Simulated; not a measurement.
**C2H6FMoNO2 (SMILES C[N]=[Mo](=[O])([F])[O]C): density, localisation and related maps**

The calculation's input:

```
crystal:
  periodic: [false, false, false]
  atoms:
    - {symbol: C, position_ang: [0.681580, 0.569373, 2.130842]}
    - {symbol: N, position_ang: [0.502648, 0.696724, 0.728059]}
    - {symbol: Mo, position_ang: [-0.459138, 1.150111, -0.625683]}
    - {symbol: O, position_ang: [-1.926063, 1.700029, -0.021886]}
    - {symbol: F, position_ang: [0.447455, 2.480190, -1.570566]}
    - {symbol: O, position_ang: [-0.717043, -0.368430, -1.661023]}
    - {symbol: C, position_ang: [-0.267849, -1.698436, -1.622165]}
    - {symbol: H, position_ang: [0.891271, -0.473674, 2.388415]}
    - {symbol: H, position_ang: [1.537190, 1.170606, 2.454008]}
    - {symbol: H, position_ang: [-0.210088, 0.895564, 2.678391]}
    - {symbol: H, position_ang: [-1.101854, -2.358403, -1.367897]}
    - {symbol: H, position_ang: [0.531465, -1.824895, -0.885703]}
    - {symbol: H, position_ang: [0.110828, -1.973556, -2.609992]}
basis:
  gaussian: {orbitals: def2-TZVPP}
hamiltonian: {xc: pbe0, dispersion: d4}
output: {orbitals: {seedname: orbitals}}
```

Launched as:

```sh
dft run in.yaml --threads 2 --pin off --events-out ev --progress --plain --max-ram 32768MiB --backend cuda --devices 0, --max-vram 18GiB
```

Geometry: PBE0-D4/def2-TZVP; core potentials replace the inner electrons of Mo.

All numbers below come from RKS PBE0-D4/def2-TZVPP.

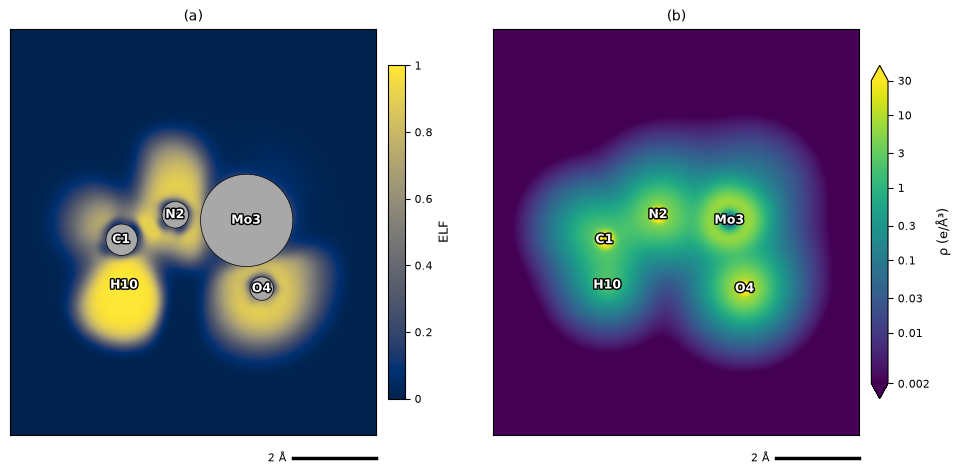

Figure 1. (a) ELF; (b) electron density on the plane of atoms C1, N2 and Mo3. Grey discs cover the atomic cores in the ELF map.

### What do the fields say about this system?

- The plane passes through C, N, Mo, O and H nuclei.
- C–N (1.42 Å): ρ at the midpoint is about 2 e/Å³; the ELF peaks at about 0.90 between the atoms (localised, covalent bonding).
- Mo–O (1.68 Å): the density is about 2 e/Å³ at the midpoint; the ELF peaks at about 0.80 in the valence shell of O, 0.5 Å from its nucleus, and drops to about 0.40 between the two atoms.
- Mo–N (1.72 Å): ρ is about 1.7 e/Å³ halfway; the ELF peaks at about 0.75 in the valence shell of N, 0.5 Å from its nucleus, and drops to about 0.35 between the two atoms.
- C–H (1.10 Å): the density is about 2 e/Å³ at the midpoint; the ELF climbs to about 1 towards the hydrogen, as it does in any bond to H (a covalent bond by its length).

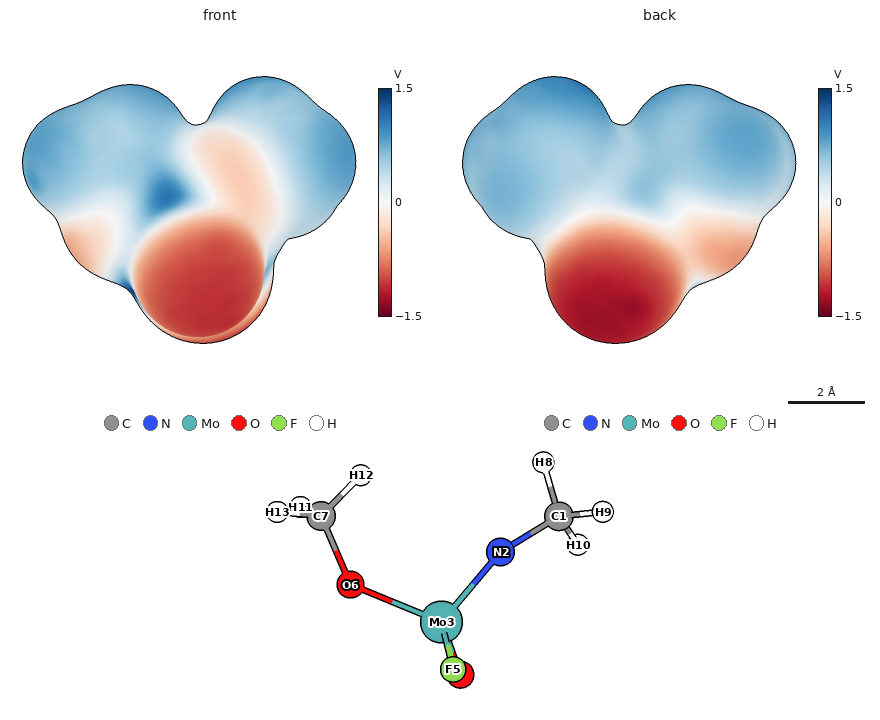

Figure 2. The molecular electrostatic potential painted on the density surface at 0.001 e/bohr³, seen from the front and from behind; red is negative and blue positive. The bare structure is drawn below in the same view.

### Where is the surface potential most negative and most positive?

The most negative region (about −1.3 V) lies over O4, the most positive (about +1.3 V) over Mo3. O4 is a likely acceptor of a hydrogen bond.

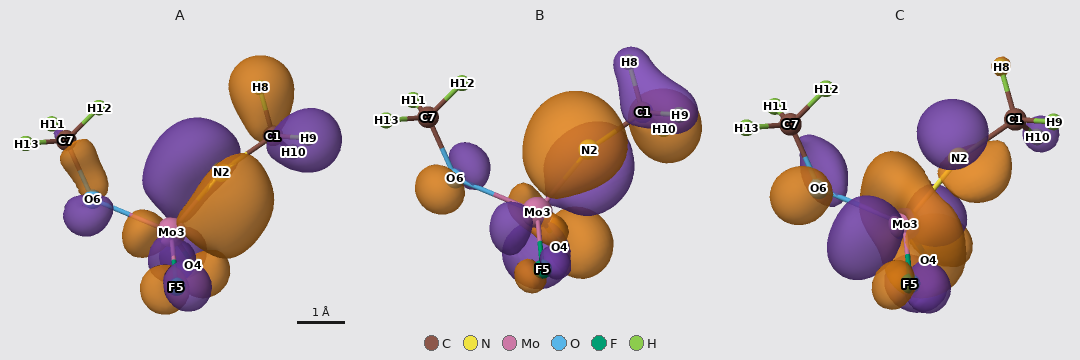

Figure 3. Three frontier orbitals at ±0.1 Å⁻³ᐟ² (orange and purple are the two phases), in no order.

### Order the three orbitals by energy and name them.

A is the HOMO−1 (−8.42 eV). It lies mainly on N2 (about 40 %), Mo3 (about 25 %), C1 (about 10 %) and F5 (about 5 %). B is the HOMO (−7.82 eV). By Hirshfeld shares it lies mainly on N2 (about 45 %), O4 (about 15 %), Mo3 (about 15 %) and C1 (about 10 %). C is the LUMO (−1.64 eV). By Hirshfeld shares it lies mainly on Mo3 (about 60 %), N2 (about 10 %), O4 (about 10 %), O6 (about 10 %) and F5 (about 5 %).

### What is the HOMO–LUMO gap?

6.18 eV between the orbital energies.

The PBE0-D4/def2-TZVPP single point behind this (13 atoms in its input) needed 11 s on one NVIDIA H100 GPU, with 2 threads of AMD EPYC 7R13. The host and GPU were shared, and the program was a development build.
